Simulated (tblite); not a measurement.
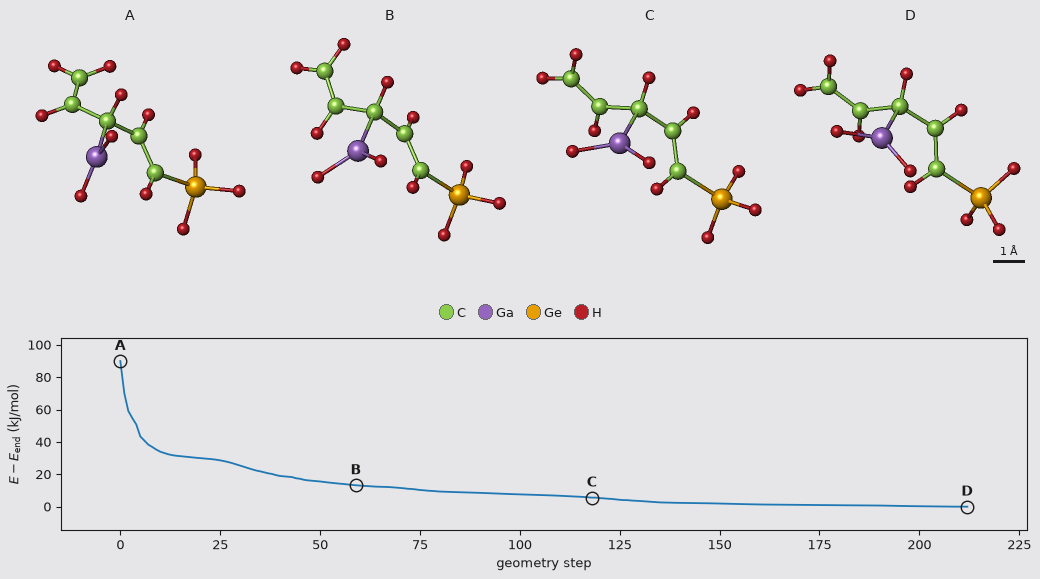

Frames of a relaxation of C$_{5}$H$_{11}$GaGe, marked on the history of the run. A ball-and-stick model, seen from a free direction.

Method: GFN2-xTB geometry optimisation, gas phase (tblite 0.8.0). 

**Describe the path.**

The energy falls by 90.0 kJ/mol in 212 geometry steps. The largest move after the best rigid fit is that of an H atom, 2.63 Å. By element the largest moves are H 2.63 Å, C 1.34 Å, Ga 0.70 Å, Ge 0.43 Å. Near-neighbour distances that change, for instance: Ga–H 1.418 → 1.586 Å, C–Ga 1.960 → 2.084 Å, Ge–H 1.556 → 1.495 Å, Ga–H 1.650 → 1.593 Å. Among the angles between lasting bonds that change: C–C–Ga 121.0° → 96.6°, Ga–C–H 97.8° → 113.7°, H–Ga–H 132.0° → 118.5°. Among other motions, groups turn about C–Ga by about 105°, C–C by about 100°. The run took 1.3 s on 1 thread of Arm Neoverse V2, on a shared host. From step 0 to 59: an H atom moves most (1.28 Å), energy −76.8 kJ/mol. From step 59 to 118: an H atom moves most (1.46 Å), energy −7.61 kJ/mol. From step 118 to 212: an H atom moves most (0.91 Å), energy −5.59 kJ/mol.
